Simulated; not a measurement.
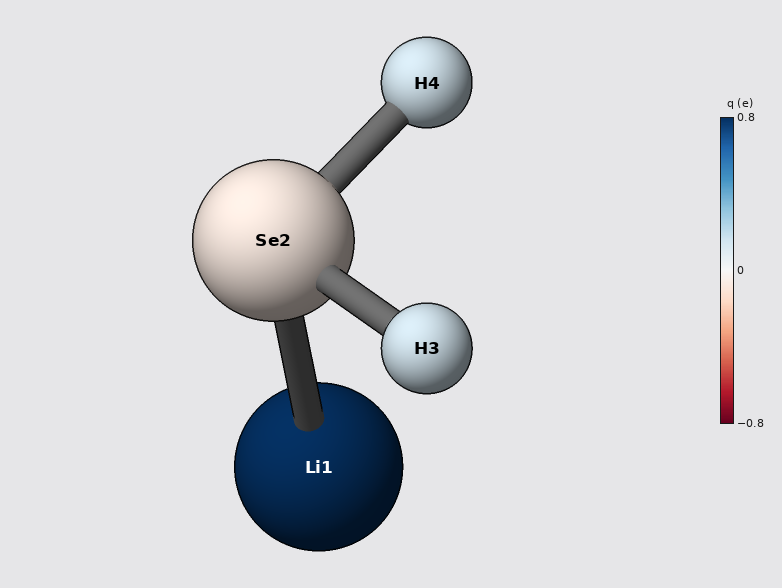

Atoms are coloured by their Mulliken charges. The species has charge +1 and is a spin singlet. Computed geometry: PBE-D4/def2-SVP optimisation. No frequency run is at hand to confirm it as a minimum. Level of theory: RKS PBE-D4/def2-SVP.

Give the Mulliken charges atom by atom.

```csv
atom,value (e)
Li1,0.79
Se2,−0.07
H3,0.14
H4,0.14
```

Mulliken values depend strongly on the basis set and can even reverse the polarity of a bond.

The run behind this (4 atoms in its input) took 1.8 s on 2 threads of Arm Neoverse V2. The host was shared, so the time is rough. The program was a development build.
